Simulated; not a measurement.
## Electronic structure of C₃HSe (doublet) in real space

Input file:

```
crystal:
  periodic: [false, false, false]
  atoms:
    - {symbol: C, position_ang: [1.153914, -2.037036, 1.013697]}
    - {symbol: C, position_ang: [0.021064, 0.241401, 0.355554]}
    - {symbol: C, position_ang: [0.610718, -0.919126, 0.697602]}
    - {symbol: Se, position_ang: [-1.573268, 0.011146, -0.502221]}
    - {symbol: H, position_ang: [0.428400, 1.235235, 0.556088]}
basis:
  gaussian: {orbitals: def2-TZVPD}
magnetization: {spin_polarized: true, initial_magnetization: 1}
hamiltonian: {xc: pbe0}
output: {forces: true, orbitals: {seedname: orbitals}}
```

Launched as:

```sh
dft run input.yaml --threads 1 --pin off --max-ram 2610MiB --events-out events.jsonl --progress --plain --runs-dir runs
```

Geometry: PBE0-D3(BJ)/pcseg-1.

Method: isolated molecule in a Gaussian basis; Kohn-Sham density functional theory, functional PBE0.

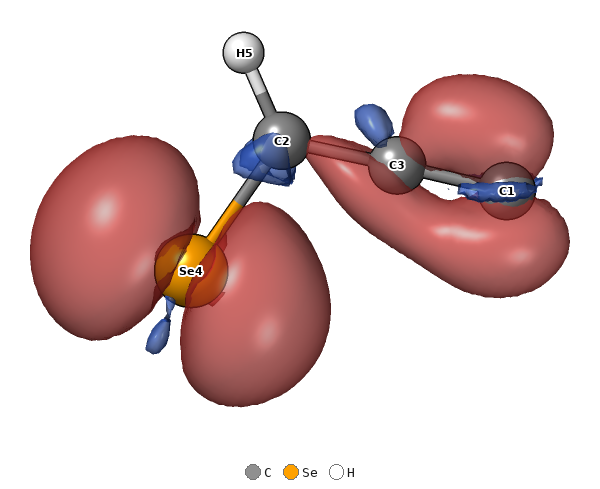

Figure 1. Isosurfaces of the spin density at +0.015 (red) and −0.015 e/Å³ (blue), seen across its widest extent.

### Where is the unpaired spin?

The unpaired spin (1 electron) lies mostly on Se4 (about 0.8), C1 (about 0.1) and C3 (about 0.1), in electrons by Hirshfeld's partition.

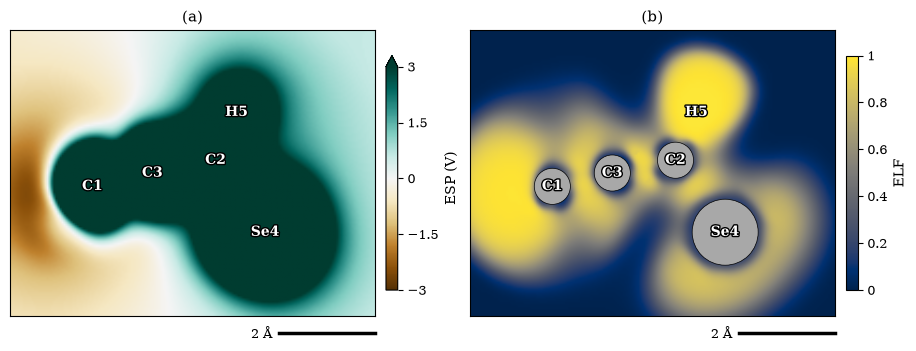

Figure 2. (a) electrostatic potential; (b) electron localisation function on the molecular plane. Grey discs cover the atomic cores in the ELF map.

### What do the fields say about this system?

- Atoms in the plane: C, Se and H.
- C–C (1.28 Å): the ELF peaks at about 0.90 between the atoms (a multiple bond).
- C–Se (1.83 Å): the ELF peaks at about 0.90 between the atoms: a covalent bond.
- C–H (1.09 Å): the ELF climbs to about 1 towards the hydrogen, as it does in any bond to H; a covalent bond by its length.
- C–C (1.35 Å): the ELF peaks at about 0.95 between the atoms; localised, covalent bonding.
- The ELF also peaks beside Se4 and C1, away from the bonds: non-bonding electrons, paired or unpaired.
- In this plane, outside the dense part of the molecule, the potential is most negative (−2.5 V) near C1.

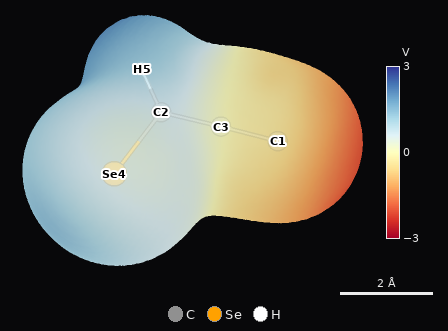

Figure 3. The molecular electrostatic potential painted on the density surface at 0.002 e/bohr³, seen at a tilt; red is negative and blue positive.

### Which sites attract a positive test charge, and which a negative one?

A positive charge is drawn to the negative regions and a negative charge to the positive ones. The most negative region (about −2.0 V, or −46 kcal/mol for a unit charge) lies over C1, the most positive (about +2.1 V, or +48 kcal/mol for a unit charge) over H5.

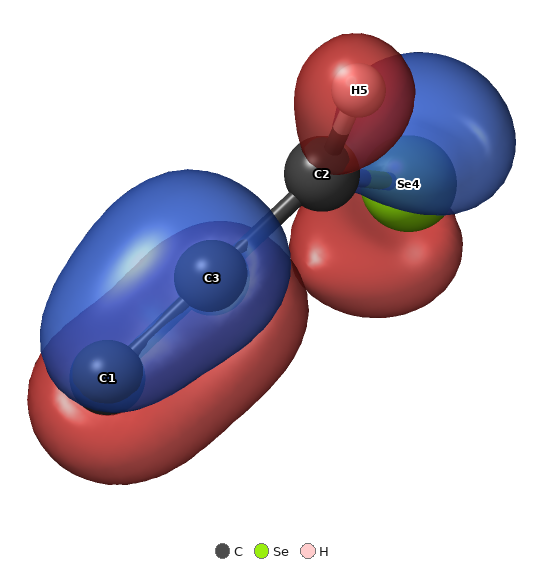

Figure 4. The HOMO−1 (β) at ±0.15 Å⁻³ᐟ² (blue and red are the two phases), seen at an oblique angle.

### Where does this orbital lie, and at what energy?

It lies mainly on C3 (about 35 %), C1 (about 30 %), Se4 (about 25 %) and C2 (about 10 %); it is symmetric in the molecular plane (an in-plane orbital: σ, lone-pair or in-plane π type). Its energy is −7.79 eV.

Cost: the run behind this (5 atoms in its input) took 44 s (wall time) on one thread of Arm Neoverse V1. The host was shared with other jobs. The program was a development build.
